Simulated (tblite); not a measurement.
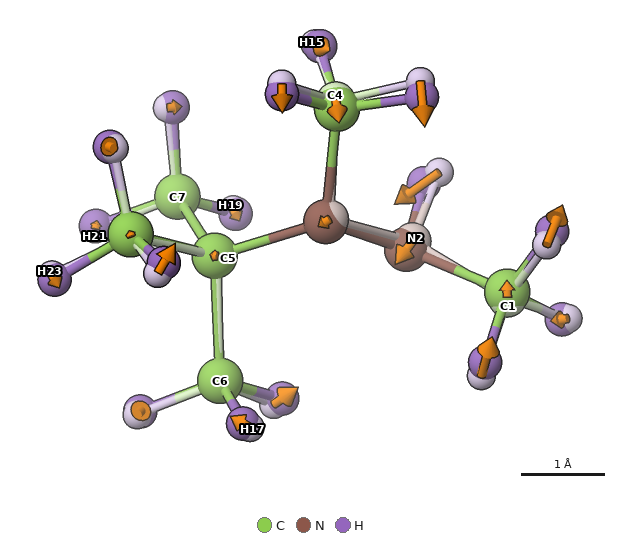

This is a relaxation of C6H16N2. The starting structure is drawn faded, the final one solid; orange arrows show the displacements, magnified 3 times. The two geometries are superimposed by the best rigid fit.

The picture is a ball-and-stick view, seen at a tilt.

All numbers below come from GFN2-xTB geometry optimisation, gas phase in tblite 0.8.0. 

Q: Atoms of which element are displaced furthest, and by how much?

A: Hydrogen: up to 0.25 Å, against 0.13 Å for nitrogen.

Q: What happened in the run?

A: The atom that moves furthest after the best rigid fit is an H atom (0.25 Å). By element the largest moves are H 0.25 Å, N 0.13 Å, C 0.11 Å. Among the contacts that change: N–N 1.456 → 1.417 Å, C–N 1.500 → 1.471 Å, C–N 1.477 → 1.448 Å, C–H 1.110 → 1.086 Å. Bond angles that change, for instance: C–N–N 108.0° → 112.1°, N–C–H 111.3° → 107.9°, N–C–H 111.3° → 114.5°. The energy falls by 19.5 kJ/mol in 71 geometry steps.
